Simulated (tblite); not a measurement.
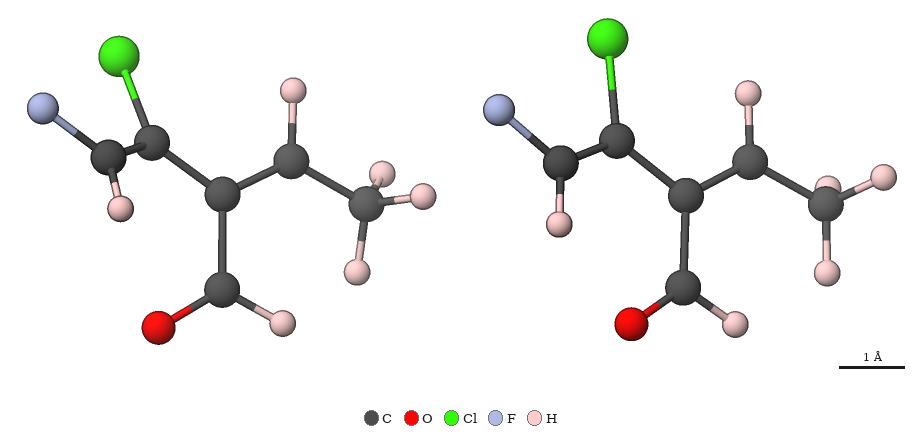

Two geometries of C6H6ClFO, drawn at one scale. One is the start of a relaxation, the other its converged end. The picture is a ball-and-stick view, seen at a tilt.

The calculation used GFN2-xTB geometry optimisation, gas phase in tblite 0.8.0. 

### Which of the two is the end point?

The right one is the relaxed one. The largest move after the best rigid fit is that of the Cl atom, 0.63 Å. Largest moves by element: Cl 0.63 Å, H 0.53 Å, O 0.47 Å, C 0.20 Å, F 0.14 Å. Near-neighbour distances that change, for instance: C–C 1.512 → 1.471 Å, C–H 1.111 → 1.084 Å, C–C 1.450 → 1.467 Å, C–C 1.348 → 1.333 Å. Bond angles that change, for instance: C–C–O 122.5° → 127.2°, C–C–C 117.7° → 121.4°, C–C–H 116.5° → 113.3°. Groups turn about C–C by about 20°. After 103 geometry steps the energy has fallen by 3.66 kcal/mol.

The GFN2-xTB geometry optimisation behind this (15 atoms in its input) took 1.2 s on one thread of Arm Neoverse N1, with a peak memory of 0.18 GiB. The host was shared with other jobs, which can slow a run.
